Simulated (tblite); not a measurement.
Geometry relaxation, with input and output: C2H8Ge (part 1 of 2)

System: C2H8Ge (ethylgermane), SMILES C[CH2][GeH3].
Method: GFN2-xTB geometry optimisation, gas phase (tblite 0.8.0).

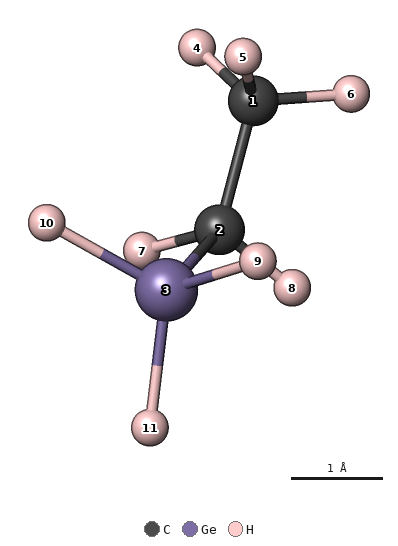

*The structure as given in the input (ball-and-stick view, seen at an oblique angle; atoms are numbered from 1 in the order of the input). Sticks mark near contacts.*

Bond lengths as drawn: C–C 1.47 Å, C–Ge 1.96 Å, C–H 1.07 to 1.14 Å and Ge–H 1.54 to 1.55 Å.

Results in brief:

| quantity | value |
| --- | --- |
| outcome | converged |
| total energy | −279.3851 eV |
| hardware | 1 CPU thread, shared host |
| peak memory | 0.19 GiB |

Input:
```
{"job": {"kind": "relax", "xc": "GFN2-xTB", "basis": "xTB"}, "charge": 0, "multiplicity": 1}
C     -1.273800     0.607400    -0.151800
C     -0.405900    -0.571700     0.027200
Ge     1.512500    -0.161900     0.084300
H     -1.986700     0.735300     0.693000
H     -0.706400     1.559200    -0.223100
H     -1.881900     0.456100    -1.101100
H     -0.610300    -1.117200     0.994900
H     -0.533100    -1.300600    -0.750500
H      1.968000     0.681400    -1.121100
H      1.718700     0.661000     1.377300
H      2.209800    -1.543700     0.119100
```

The first line tells a small driver script what to run in tblite; the rest is the geometry in Å.

Launched with:
```bash
OMP_NUM_THREADS=1 python <driver script> task.json out
```

Log:
```
step      E/eV     max force
  0    -279.01516    2.368
  1    -279.14593    0.624
  2    -279.17356    0.524
  3    -279.20880    0.498
  4    -279.22100    0.322
  5    -279.23210    0.318
  6    -279.24070    0.454
  7    -279.25182    0.432
  8    -279.25868    0.280
  9    -279.26255    0.202
 10    -279.26438    0.128
 11    -279.26588    0.132
 12    -279.26700    0.079
 13    -279.26754    0.062
 14    -279.26782    0.057
 15    -279.26808    0.049
 16    -279.26841    0.058
 17    -279.26873    0.059
 18    -279.26894    0.038
 19    -279.26908    0.039
 20    -279.26921    0.035
 21    -279.26937    0.044
 22    -279.26952    0.034
 23    -279.26963    0.034
 24    -279.26972    0.028
 25    -279.26982    0.031
 26    -279.26992    0.032
 27    -279.27002    0.028
 28    -279.27010    0.019
 29    -279.27015    0.024
 30    -279.27019    0.026
 31    -279.27025    0.023
 32    -279.27031    0.023
 33    -279.27037    0.019
 34    -279.27040    0.013
 35    -279.27043    0.016
 36    -279.27048    0.023
 37    -279.27055    0.036
 38    -279.27064    0.036
 39    -279.27072    0.030
 40    -279.27078    0.028
 41    -279.27086    0.031
 42    -279.27098    0.049
 43    -279.27112    0.051
 44    -279.27125    0.030
 45    -279.27134    0.029
 46    -279.27143    0.031
 47    -279.27153    0.042
 48    -279.27166    0.041
 49    -279.27176    0.028
 50    -279.27185    0.031
 51    -279.27198    0.038
 52    -279.27223    0.074
 53    -279.27270    0.109
 54    -279.27350    0.129
 55    -279.27480    0.116
 56    -279.27719    0.162
 57    -279.28211    0.222
 58    -279.29066    0.322
 59    -279.23585    1.248
 60    -279.24981    1.211
 61    -279.30174    0.354
 62    -279.30425    0.403
 63    -279.31968    0.269
 64    -279.32492    0.214
 65    -279.33062    0.163
 66    -279.33802    0.241
 67    -279.34052    0.148
 68    -279.34310    0.085
 69    -279.34526    0.084
 70    -279.34597    0.077
 71    -279.34690    0.055
 72    -279.34743    0.059
 73    -279.34782    0.051
 74    -279.34811    0.046
 75    -279.34843    0.044
 76    -279.34879    0.045
 77    -279.34912    0.041
 78    -279.34938    0.040
 79    -279.34962    0.043
 80    -279.34994    0.056
 81    -279.35056    0.090
 82    -279.35174    0.109
 83    -279.35392    0.151
 84    -279.35676    0.188
 85    -279.35852    0.186
 86    -279.36042    0.159
 87    -279.36179    0.137
 88    -279.36440    0.136
 89    -279.36800    0.154
 90    -279.37184    0.155
 91    -279.37519    0.119
 92    -279.37739    0.117
 93    -279.37978    0.143
 94    -279.38147    0.113
 95    -279.38319    0.094
 96    -279.38443    0.052
 97    -279.38485    0.039
 98    -279.38489    0.038
 99    -279.38504    0.017
100    -279.38507    0.012
101    -279.38510    0.012
102    -279.38512    0.009
```

Trajectory as extended XYZ (Å, eV, eV/Å), 43 of the 103 frames kept, from step=0 to step=102:
```
11
Properties=species:S:1:pos:R:3:forces:R:3 step=0 energy=-279.01516
C    -1.2738    0.6074   -0.1518   -1.8770   1.2630  -0.7000
C    -0.4059   -0.5717    0.0272    1.0670  -1.3130   1.3450
Ge    1.5125   -0.1619    0.0843    0.3130   0.0180   0.2130
H    -1.9867    0.7353    0.6930    0.3660  -0.0740  -0.6170
H    -0.7064    1.5592   -0.2231   -0.3500  -0.5250  -0.1270
H    -1.8819    0.4561   -1.1011    0.5820   0.5880   1.1210
H    -0.6103   -1.1172    0.9949    0.0130   0.4280  -0.8370
H    -0.5331   -1.3006   -0.7505   -0.3020  -0.4160  -0.3610
H     1.9680    0.6814   -1.1211   -0.0610  -0.3350   0.4690
H     1.7187    0.6610    1.3773    0.2260  -0.3350  -0.5470
H     2.2098   -1.5437    0.1191    0.0240   0.7010   0.0420
11
Properties=species:S:1:pos:R:3:forces:R:3 step=2 energy=-279.17356
C    -1.3048    0.6255   -0.1629    0.2670  -0.2350   0.1960
C    -0.3875   -0.5918    0.0484   -0.0320   0.1090  -0.2750
Ge    1.5219   -0.1615    0.0907    0.1030  -0.0150   0.1050
H    -1.9816    0.7346    0.6792   -0.1420   0.0360  -0.0810
H    -0.7167    1.5465   -0.2279   -0.1840  -0.1150  -0.1400
H    -1.8709    0.4728   -1.0767   -0.0940   0.3070   0.0550
H    -0.6124   -1.1098    0.9794   -0.1470  -0.0310   0.0060
H    -0.5411   -1.3107   -0.7572   -0.1250  -0.0960   0.0590
H     1.9659    0.6708   -1.1065   -0.0370  -0.2580   0.3440
H     1.7265    0.6509    1.3609    0.2570  -0.2060  -0.3240
H     2.2116   -1.5219    0.1205    0.1340   0.5040   0.0540
11
Properties=species:S:1:pos:R:3:forces:R:3 step=5 energy=-279.23210
C    -1.2978    0.6116   -0.1540   -0.1860   0.1780  -0.1120
C    -0.3843   -0.5968    0.0363   -0.1400  -0.1000   0.0510
Ge    1.5232   -0.1653    0.0996   -0.2200  -0.0540  -0.0200
H    -1.9955    0.7363    0.6704    0.0200  -0.0550   0.0360
H    -0.7330    1.5373   -0.2428    0.0760   0.0560   0.0360
H    -1.8797    0.5101   -1.0651   -0.0790   0.0060  -0.0520
H    -0.6276   -1.1087    0.9699   -0.0370  -0.0330  -0.0140
H    -0.5574   -1.3253   -0.7550   -0.0350  -0.0510  -0.0330
H     1.9642    0.6420   -1.0686    0.0710   0.0280  -0.0710
H     1.7626    0.6301    1.3288    0.2190   0.0580   0.1150
H     2.2362   -1.4660    0.1285    0.3100  -0.0330   0.0630
11
Properties=species:S:1:pos:R:3:forces:R:3 step=7 energy=-279.25182
C    -1.3032    0.6138   -0.1567   -0.3200   0.2380  -0.1670
C    -0.3996   -0.6047    0.0303   -0.1620   0.0070   0.1380
Ge    1.5018   -0.1728    0.1011    0.1780  -0.0080   0.1000
H    -2.0037    0.7327    0.6733    0.1460  -0.0230  -0.0920
H    -0.7319    1.5418   -0.2468   -0.0130  -0.1070   0.0940
H    -1.8957    0.5282   -1.0704    0.0530  -0.0330   0.1040
H    -0.6397   -1.1125    0.9659   -0.0770  -0.0390   0.0040
H    -0.5683   -1.3357   -0.7554   -0.0660  -0.0690  -0.1150
H     1.9702    0.6305   -1.0569    0.0240   0.0700  -0.1390
H     1.8020    0.6260    1.3250    0.0700   0.0060   0.0320
H     2.2788   -1.4420    0.1387    0.1670  -0.0430   0.0420
11
Properties=species:S:1:pos:R:3:forces:R:3 step=10 energy=-279.26438
C    -1.3188    0.6231   -0.1651    0.0720  -0.1010   0.0320
C    -0.4201   -0.6073    0.0301    0.0690   0.0080  -0.0160
Ge    1.5021   -0.1784    0.1077    0.0930   0.0000  -0.0100
H    -2.0028    0.7313    0.6716   -0.0350   0.0570   0.0060
H    -0.7319    1.5390   -0.2423   -0.0220  -0.0260   0.0350
H    -1.9072    0.5369   -1.0733   -0.0370  -0.0150  -0.0380
H    -0.6566   -1.1182    0.9651   -0.1100   0.0080  -0.0170
H    -0.5807   -1.3432   -0.7609   -0.0390   0.0780   0.0130
H     1.9747    0.6276   -1.0594   -0.0390   0.0040  -0.0370
H     1.8327    0.6240    1.3256   -0.0030   0.0010   0.0120
H     2.3195   -1.4294    0.1490    0.0480  -0.0150   0.0230
11
Properties=species:S:1:pos:R:3:forces:R:3 step=12 energy=-279.26700
C    -1.3203    0.6202   -0.1662    0.0520  -0.0380   0.0360
C    -0.4198   -0.6073    0.0310    0.0720  -0.0200   0.0010
Ge    1.5117   -0.1795    0.1092   -0.0650  -0.0180  -0.0410
H    -2.0034    0.7352    0.6704   -0.0450   0.0150   0.0110
H    -0.7338    1.5351   -0.2377    0.0080   0.0220  -0.0100
H    -1.9109    0.5366   -1.0750    0.0060  -0.0180   0.0000
H    -0.6691   -1.1189    0.9634   -0.0430   0.0150  -0.0340
H    -0.5866   -1.3391   -0.7624    0.0110   0.0560   0.0110
H     1.9725    0.6283   -1.0645   -0.0370  -0.0190   0.0010
H     1.8383    0.6239    1.3270    0.0030   0.0110   0.0120
H     2.3321   -1.4291    0.1530    0.0370  -0.0070   0.0130
11
Properties=species:S:1:pos:R:3:forces:R:3 step=15 energy=-279.26808
C    -1.3182    0.6182   -0.1642   -0.0110   0.0400   0.0020
C    -0.4163   -0.6081    0.0319   -0.0420   0.0170   0.0100
Ge    1.5113   -0.1818    0.1081    0.0120  -0.0100   0.0260
H    -2.0066    0.7372    0.6697    0.0100  -0.0120  -0.0080
H    -0.7340    1.5349   -0.2371    0.0090   0.0110  -0.0060
H    -1.9103    0.5352   -1.0737    0.0370  -0.0220   0.0240
H    -0.6775   -1.1187    0.9601   -0.0010  -0.0200   0.0060
H    -0.5877   -1.3340   -0.7635    0.0250   0.0030  -0.0270
H     1.9679    0.6262   -1.0661   -0.0340  -0.0150  -0.0090
H     1.8413    0.6239    1.3270   -0.0120  -0.0060  -0.0220
H     2.3410   -1.4277    0.1559    0.0070   0.0130   0.0030
11
Properties=species:S:1:pos:R:3:forces:R:3 step=17 energy=-279.26873
C    -1.3165    0.6204   -0.1616   -0.0040   0.0100  -0.0090
C    -0.4166   -0.6074    0.0336   -0.0400   0.0080   0.0000
Ge    1.5101   -0.1847    0.1088    0.0460   0.0060   0.0360
H    -2.0086    0.7374    0.6691    0.0240   0.0040   0.0090
H    -0.7327    1.5370   -0.2377    0.0030   0.0080   0.0090
H    -1.9058    0.5311   -1.0707    0.0030   0.0030  -0.0220
H    -0.6833   -1.1203    0.9580    0.0060  -0.0360   0.0210
H    -0.5849   -1.3289   -0.7665    0.0120  -0.0030  -0.0180
H     1.9604    0.6230   -1.0683   -0.0300  -0.0170  -0.0050
H     1.8413    0.6240    1.3253   -0.0090  -0.0010  -0.0190
H     2.3473   -1.4264    0.1581   -0.0100   0.0180  -0.0020
11
Properties=species:S:1:pos:R:3:forces:R:3 step=19 energy=-279.26908
C    -1.3159    0.6221   -0.1609    0.0060  -0.0160  -0.0080
C    -0.4183   -0.6069    0.0348    0.0160  -0.0150   0.0030
Ge    1.5112   -0.1861    0.1109   -0.0080   0.0050   0.0050
H    -2.0084    0.7380    0.6693    0.0170   0.0150   0.0120
H    -0.7318    1.5387   -0.2373   -0.0020   0.0000   0.0090
H    -1.9032    0.5291   -1.0704   -0.0110   0.0230  -0.0290
H    -0.6866   -1.1231    0.9576    0.0060  -0.0230   0.0000
H    -0.5827   -1.3260   -0.7692    0.0040   0.0040   0.0010
H     1.9545    0.6203   -1.0699   -0.0230  -0.0170   0.0010
H     1.8411    0.6243    1.3238    0.0020   0.0180   0.0070
H     2.3509   -1.4249    0.1594   -0.0070   0.0050  -0.0010
11
Properties=species:S:1:pos:R:3:forces:R:3 step=22 energy=-279.26952
C    -1.3148    0.6221   -0.1614    0.0020  -0.0050   0.0040
C    -0.4184   -0.6085    0.0366    0.0120  -0.0060  -0.0020
Ge    1.5108   -0.1868    0.1145   -0.0330   0.0020  -0.0060
H    -2.0050    0.7407    0.6707    0.0040   0.0020  -0.0120
H    -0.7310    1.5398   -0.2358    0.0070  -0.0230  -0.0020
H    -1.9015    0.5310   -1.0732    0.0080   0.0190   0.0270
H    -0.6890   -1.1301    0.9567   -0.0020   0.0030  -0.0270
H    -0.5796   -1.3228   -0.7721    0.0020  -0.0080   0.0060
H     1.9440    0.6144   -1.0716   -0.0070   0.0020  -0.0110
H     1.8415    0.6276    1.3229    0.0070   0.0250   0.0180
H     2.3538   -1.4221    0.1607    0.0000  -0.0110   0.0050
11
Properties=species:S:1:pos:R:3:forces:R:3 step=24 energy=-279.26972
C    -1.3135    0.6216   -0.1611    0.0030   0.0060   0.0080
C    -0.4177   -0.6095    0.0372   -0.0190   0.0030  -0.0130
Ge    1.5088   -0.1870    0.1161    0.0130   0.0080   0.0100
H    -2.0032    0.7423    0.6709   -0.0050  -0.0080  -0.0040
H    -0.7299    1.5390   -0.2351    0.0240  -0.0140  -0.0030
H    -1.8999    0.5331   -1.0731    0.0030   0.0050   0.0230
H    -0.6904   -1.1337    0.9546   -0.0090   0.0010  -0.0100
H    -0.5776   -1.3215   -0.7734    0.0010  -0.0190  -0.0060
H     1.9377    0.6113   -1.0733   -0.0020   0.0080  -0.0120
H     1.8417    0.6310    1.3235    0.0000   0.0120  -0.0020
H     2.3548   -1.4212    0.1618   -0.0090  -0.0010   0.0080
11
Properties=species:S:1:pos:R:3:forces:R:3 step=27 energy=-279.27002
C    -1.3114    0.6214   -0.1596    0.0040   0.0020   0.0010
C    -0.4185   -0.6113    0.0361    0.0030  -0.0100  -0.0040
Ge    1.5077   -0.1858    0.1193    0.0150   0.0040  -0.0050
H    -2.0015    0.7434    0.6711   -0.0030  -0.0040   0.0200
H    -0.7242    1.5359   -0.2345    0.0260   0.0080   0.0050
H    -1.8984    0.5368   -1.0702   -0.0160  -0.0060  -0.0160
H    -0.6939   -1.1384    0.9502   -0.0120  -0.0050   0.0120
H    -0.5750   -1.3226   -0.7759   -0.0020  -0.0020  -0.0120
H     1.9293    0.6085   -1.0771    0.0040   0.0030   0.0080
H     1.8420    0.6378    1.3240   -0.0070  -0.0010  -0.0200
H     2.3548   -1.4204    0.1647   -0.0110   0.0110   0.0120
11
Properties=species:S:1:pos:R:3:forces:R:3 step=29 energy=-279.27015
C    -1.3105    0.6217   -0.1590    0.0010  -0.0040  -0.0040
C    -0.4190   -0.6128    0.0353    0.0090  -0.0070   0.0060
Ge    1.5080   -0.1850    0.1204   -0.0170  -0.0050  -0.0160
H    -2.0007    0.7435    0.6723    0.0150   0.0000   0.0060
H    -0.7199    1.5347   -0.2338    0.0030  -0.0040   0.0080
H    -1.8987    0.5385   -1.0696   -0.0030  -0.0020  -0.0040
H    -0.6963   -1.1408    0.9488   -0.0060  -0.0010   0.0010
H    -0.5742   -1.3237   -0.7779   -0.0020   0.0110  -0.0030
H     1.9259    0.6075   -1.0782    0.0080   0.0040   0.0080
H     1.8420    0.6409    1.3229   -0.0070   0.0020  -0.0140
H     2.3542   -1.4191    0.1669    0.0000   0.0040   0.0120
11
Properties=species:S:1:pos:R:3:forces:R:3 step=32 energy=-279.27031
C    -1.3089    0.6213   -0.1587    0.0010  -0.0040   0.0030
C    -0.4191   -0.6151    0.0351   -0.0190   0.0090  -0.0040
Ge    1.5060   -0.1848    0.1196   -0.0060  -0.0050   0.0040
H    -1.9972    0.7437    0.6746    0.0180   0.0030  -0.0070
H    -0.7145    1.5325   -0.2319   -0.0170  -0.0110  -0.0020
H    -1.8991    0.5398   -1.0689    0.0140   0.0040   0.0180
H    -0.7000   -1.1439    0.9472    0.0060  -0.0030  -0.0090
H    -0.5733   -1.3229   -0.7809   -0.0050   0.0030   0.0020
H     1.9232    0.6071   -1.0785    0.0100   0.0040  -0.0060
H     1.8402    0.6449    1.3189   -0.0100   0.0050  -0.0050
H     2.3535   -1.4170    0.1715    0.0090  -0.0050   0.0070
11
Properties=species:S:1:pos:R:3:forces:R:3 step=34 energy=-279.27040
C    -1.3077    0.6207   -0.1582    0.0000   0.0020   0.0070
C    -0.4200   -0.6162    0.0347   -0.0060   0.0010  -0.0080
Ge    1.5044   -0.1851    0.1192    0.0110  -0.0020   0.0050
H    -1.9940    0.7442    0.6757   -0.0010   0.0040   0.0080
H    -0.7121    1.5305   -0.2308   -0.0080   0.0070  -0.0080
H    -1.8985    0.5408   -1.0675    0.0030   0.0030   0.0040
H    -0.7020   -1.1461    0.9455    0.0070  -0.0080  -0.0040
H    -0.5731   -1.3222   -0.7827   -0.0090  -0.0060  -0.0030
H     1.9221    0.6070   -1.0792    0.0060  -0.0040  -0.0040
H     1.8383    0.6479    1.3163   -0.0120   0.0050   0.0000
H     2.3535   -1.4162    0.1749    0.0080  -0.0030   0.0040
11
Properties=species:S:1:pos:R:3:forces:R:3 step=36 energy=-279.27048
C    -1.3070    0.6205   -0.1574   -0.0020   0.0060   0.0040
C    -0.4210   -0.6169    0.0339    0.0200  -0.0110  -0.0030
Ge    1.5040   -0.1854    0.1193    0.0070  -0.0010  -0.0060
H    -1.9918    0.7449    0.6771   -0.0120   0.0040   0.0160
H    -0.7113    1.5297   -0.2307    0.0060   0.0170  -0.0060
H    -1.8980    0.5419   -1.0662   -0.0120   0.0000  -0.0070
H    -0.7026   -1.1482    0.9439    0.0050  -0.0060  -0.0020
H    -0.5739   -1.3223   -0.7841   -0.0090  -0.0040  -0.0060
H     1.9221    0.6067   -1.0799    0.0040  -0.0120   0.0030
H     1.8360    0.6505    1.3146   -0.0110   0.0050   0.0050
H     2.3543   -1.4159    0.1776    0.0050   0.0010   0.0030
11
Properties=species:S:1:pos:R:3:forces:R:3 step=39 energy=-279.27072
C    -1.3046    0.6208   -0.1538   -0.0010   0.0050  -0.0090
C    -0.4219   -0.6209    0.0301    0.0200   0.0000   0.0030
Ge    1.5035   -0.1871    0.1183   -0.0090   0.0000  -0.0070
H    -1.9850    0.7478    0.6847   -0.0010  -0.0060  -0.0060
H    -0.7073    1.5291   -0.2314    0.0140   0.0020   0.0070
H    -1.8981    0.5456   -1.0615   -0.0290  -0.0050   0.0060
H    -0.7040   -1.1569    0.9376    0.0080   0.0070  -0.0030
H    -0.5784   -1.3228   -0.7907    0.0020   0.0130  -0.0030
H     1.9233    0.6032   -1.0818    0.0030  -0.0220   0.0000
H     1.8247    0.6606    1.3082   -0.0080  -0.0020   0.0110
H     2.3585   -1.4142    0.1884    0.0030   0.0080   0.0010
11
Properties=species:S:1:pos:R:3:forces:R:3 step=41 energy=-279.27086
C    -1.3033    0.6214   -0.1525    0.0020  -0.0040  -0.0060
C    -0.4210   -0.6227    0.0282   -0.0220   0.0200  -0.0070
Ge    1.5029   -0.1881    0.1173    0.0010   0.0040   0.0150
H    -1.9816    0.7489    0.6883    0.0150  -0.0080  -0.0170
H    -0.7042    1.5292   -0.2313   -0.0010  -0.0170   0.0070
H    -1.9004    0.5470   -1.0585   -0.0140  -0.0010   0.0200
H    -0.7039   -1.1608    0.9341    0.0090   0.0100  -0.0020
H    -0.5806   -1.3218   -0.7945    0.0110   0.0140  -0.0020
H     1.9243    0.5995   -1.0828    0.0060  -0.0150  -0.0140
H     1.8178    0.6654    1.3055   -0.0070  -0.0090   0.0050
H     2.3609   -1.4125    0.1942    0.0020   0.0070   0.0010
11
Properties=species:S:1:pos:R:3:forces:R:3 step=44 energy=-279.27125
C    -1.2996    0.6223   -0.1495   -0.0080  -0.0100   0.0090
C    -0.4212   -0.6255    0.0216   -0.0260   0.0100  -0.0100
Ge    1.5011   -0.1898    0.1169    0.0100   0.0080   0.0140
H    -1.9697    0.7509    0.6968    0.0110  -0.0010   0.0180
H    -0.6955    1.5267   -0.2302   -0.0190  -0.0140  -0.0140
H    -1.9097    0.5512   -1.0470    0.0110   0.0070   0.0030
H    -0.7028   -1.1705    0.9236   -0.0070   0.0110   0.0030
H    -0.5848   -1.3170   -0.8060    0.0220   0.0010  -0.0120
H     1.9276    0.5858   -1.0884    0.0090  -0.0030  -0.0170
H     1.7974    0.6781    1.2995    0.0030  -0.0110   0.0000
H     2.3681   -1.4066    0.2109   -0.0060   0.0020   0.0070
11
Properties=species:S:1:pos:R:3:forces:R:3 step=46 energy=-279.27143
C    -1.2985    0.6220   -0.1474   -0.0120   0.0000   0.0060
C    -0.4228   -0.6269    0.0178    0.0220  -0.0130   0.0020
Ge    1.5004   -0.1902    0.1174   -0.0050   0.0040  -0.0150
H    -1.9627    0.7520    0.7026   -0.0030   0.0010   0.0310
H    -0.6923    1.5241   -0.2306   -0.0090   0.0070  -0.0170
H    -1.9132    0.5542   -1.0413   -0.0030   0.0020  -0.0110
H    -0.7033   -1.1751    0.9182   -0.0150   0.0070  -0.0020
H    -0.5854   -1.3149   -0.8127    0.0180  -0.0010  -0.0120
H     1.9295    0.5792   -1.0923    0.0060  -0.0060  -0.0020
H     1.7878    0.6844    1.2962    0.0110  -0.0020   0.0090
H     2.3713   -1.4035    0.2202   -0.0090   0.0000   0.0090
11
Properties=species:S:1:pos:R:3:forces:R:3 step=49 energy=-279.27176
C    -1.2979    0.6216   -0.1427    0.0020   0.0090  -0.0080
C    -0.4234   -0.6298    0.0109    0.0200   0.0000   0.0060
Ge    1.4989   -0.1901    0.1165   -0.0040   0.0000  -0.0090
H    -1.9499    0.7538    0.7173    0.0050  -0.0020  -0.0040
H    -0.6887    1.5206   -0.2340   -0.0060   0.0210  -0.0060
H    -1.9209    0.5592   -1.0315   -0.0230  -0.0130   0.0100
H    -0.7062   -1.1818    0.9082   -0.0080  -0.0170  -0.0180
H    -0.5829   -1.3103   -0.8268    0.0050   0.0030   0.0080
H     1.9346    0.5656   -1.0998    0.0030   0.0000   0.0110
H     1.7720    0.6941    1.2915    0.0190   0.0070   0.0020
H     2.3751   -1.3976    0.2384   -0.0130  -0.0080   0.0070
```

Cost: the GFN2-xTB geometry optimisation behind this (11 atoms in its input) took 0.34 s of wall time on one thread of Arm Neoverse V1. The machine was shared with other jobs.
